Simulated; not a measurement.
Input

```
crystal:
  periodic: [false, false, false]
  atoms:
    - {symbol: C, position_ang: [-1.974280, 0.371441, 0.202175]}
    - {symbol: B, position_ang: [-2.638896, -0.723590, 0.864715]}
    - {symbol: Ga, position_ang: [-0.682877, -1.602518, 0.931531]}
    - {symbol: H, position_ang: [-0.913113, 0.495743, -0.049444]}
    - {symbol: H, position_ang: [-2.543147, 1.247049, -0.130233]}
    - {symbol: H, position_ang: [-3.702792, -1.089616, 1.237578]}
basis:
  gaussian:
    orbitals: def2-TZVPD
magnetization:
  spin_polarized: true
  initial_magnetization: 1
hamiltonian:
  xc: pbe0
output: {forces: true, orbitals: {seedname: orbitals}}
```

Launched as:

```sh
dft run input.yaml --threads 1 --pin off --max-ram 2610MiB --events-out events.jsonl --progress --plain --runs-dir runs
```

Geometry: B3LYP/6-31G*.

Method: isolated molecule in a Gaussian basis; Kohn-Sham density functional theory, functional PBE0.

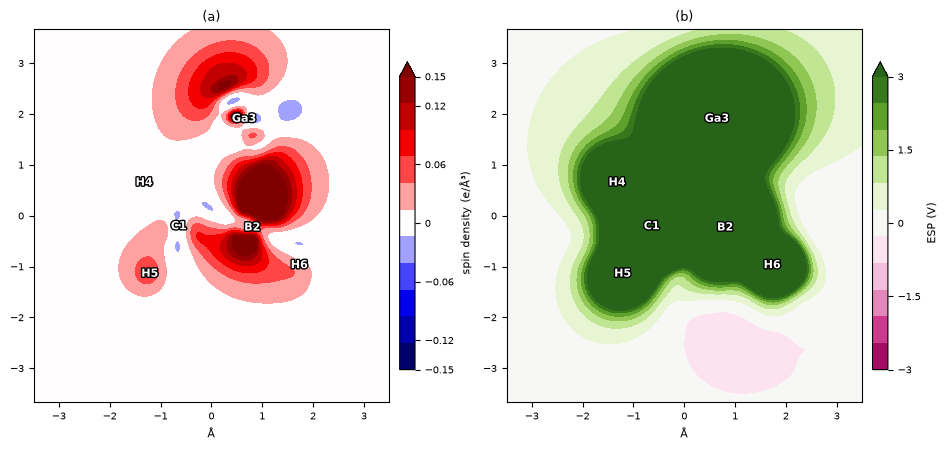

CH₃BGa (doublet). (a) spin density; (b) molecular electrostatic potential on the molecular plane.

### What does the map show?

- The section cuts through C, B, Ga and H sites.
- The unpaired spin (1 electron) lies mostly on Ga3 (about 0.5) and B2 (about 0.4), in electrons by Hirshfeld's partition.
- Outside the dense part of the molecule the potential is most negative (−0.4 V) near H6.

The run behind this (6 atoms in its input) took 19 s of wall time on one thread of Arm Neoverse N1. The host was shared with other jobs. The program was a development build.
